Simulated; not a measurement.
## Electronic structure of C2H9GaN (charge −1) in real space

Input

```
crystal:
  periodic: [false, false, false]
  atoms:
    - {symbol: Ga, position_ang: [-0.006566, -0.015559, -1.778698]}
    - {symbol: N, position_ang: [0.203722, 0.372319, 0.146288]}
    - {symbol: C, position_ang: [1.073265, -0.502632, 0.879144]}
    - {symbol: C, position_ang: [-1.004080, 0.632290, 0.875941]}
    - {symbol: H, position_ang: [1.367674, -0.064865, 1.872419]}
    - {symbol: H, position_ang: [2.006306, -0.695684, 0.310205]}
    - {symbol: H, position_ang: [0.619137, -1.513495, 1.117139]}
    - {symbol: H, position_ang: [-1.669135, 1.312778, 0.304772]}
    - {symbol: H, position_ang: [-1.610100, -0.295698, 1.113037]}
    - {symbol: H, position_ang: [-0.797202, 1.117391, 1.869292]}
    - {symbol: H, position_ang: [1.494366, -0.113068, -2.382867]}
    - {symbol: H, position_ang: [-0.879914, 1.205542, -2.389887]}
    - {symbol: H, position_ang: [-0.797464, -1.439320, -1.936784]}
basis:
  gaussian: {orbitals: def2-TZVPD, initial_orbitals: start.molden}
total_charge: -1
hamiltonian: {xc: pbe0, dispersion: d4}
scf: {omitted_lower_state_checks: [starts]}
output: {orbitals: {seedname: orbitals}}
```

Command:

```sh
dft run in.yaml --threads 2 --pin off --events-out ev --progress --plain --max-ram 4352MiB
```

Geometry: PBE-D4/def2-SVPD.

These are results of RKS PBE0-D4/def2-TZVPD, not measurements.

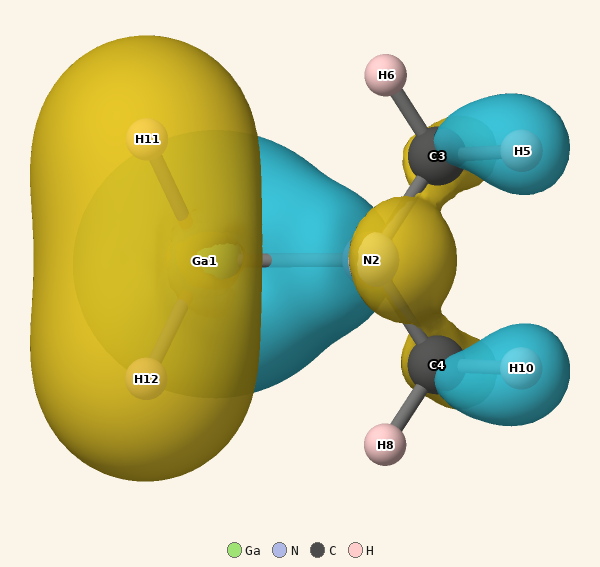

Figure 1. The HOMO−1 at ±0.06 Å⁻³ᐟ² (yellow and cyan are the two phases), seen across its widest extent.

Question: Describe this orbital and give its energy.

Answer: Its weight (Hirshfeld) is mainly on Ga1 (about 35 %), H13 (about 30 %), H12 (about 10 %) and H11 (about 10 %). Its energy is −2.68 eV.

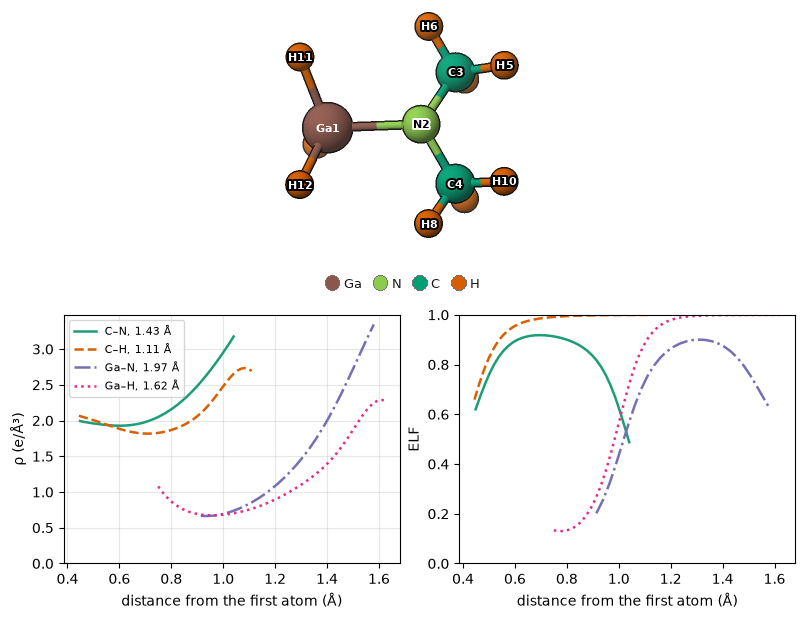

Figure 2. Electron density and electron localisation function along straight lines between neighbouring atoms. The curves leave out the atomic cores. The structure is drawn too.

Question: Compare the contacts.

Answer: C–N (1.43 Å): ρ at the midpoint is about 2 e/Å³; the ELF peaks at about 0.90 between the atoms (a shared electron pair).
C–H (1.11 Å): ρ is about 1.9 e/Å³ halfway; the ELF climbs to about 1 towards the hydrogen, as it does in any bond to H: a covalent bond by its length.
Ga–N (1.97 Å): ρ at the midpoint is about 0.68 e/Å³; the ELF peaks at about 0.90 in the valence shell of N, 0.7 Å from its nucleus, and is about 0.40 at the midpoint.
Ga–H (1.62 Å): ρ at the midpoint is about 0.84 e/Å³; the ELF climbs to about 1 towards the hydrogen.

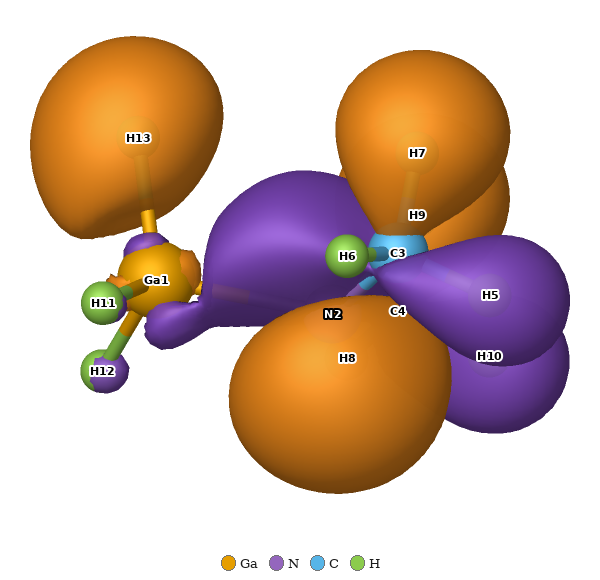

Figure 3. The HOMO at ±0.06 Å⁻³ᐟ² (orange and purple are the two phases), seen from one side.

Question: What is the character of this orbital?

Answer: By Hirshfeld shares it lies mainly on N2 (about 55 %), Ga1 (about 10 %), C3 (about 5 %), C4 (about 5 %) and H13 (about 5 %). Its energy is −1.01 eV.

Run time: the PBE0-D4/def2-TZVPD single point behind this (13 atoms in its input) took 6.5 s of wall time on 2 threads of Arm Neoverse V2. The host was shared, so the time is rough. The program was a development build.
